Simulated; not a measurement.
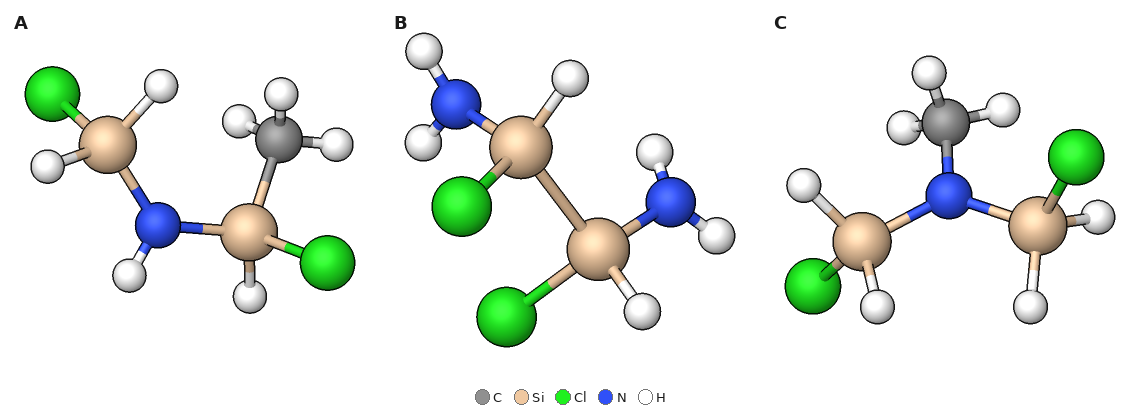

The picture comes from a calculation with the program.

> Which panel belongs to which SMILES?
(1) CN([SiH2]Cl)[SiH2]Cl
(2) C[Si@@H](Cl)N[SiH2]Cl
(3) N[Si@H](Cl)[Si@@H](N)Cl

A is (2), B is (3), C is (1).

Time and hardware: 3 timed runs behind this took 49 to 64 s of wall time each, on one NVIDIA H100 GPU, with 2 threads of AMD EPYC 7R13. Shared hosts and GPUs; development build.
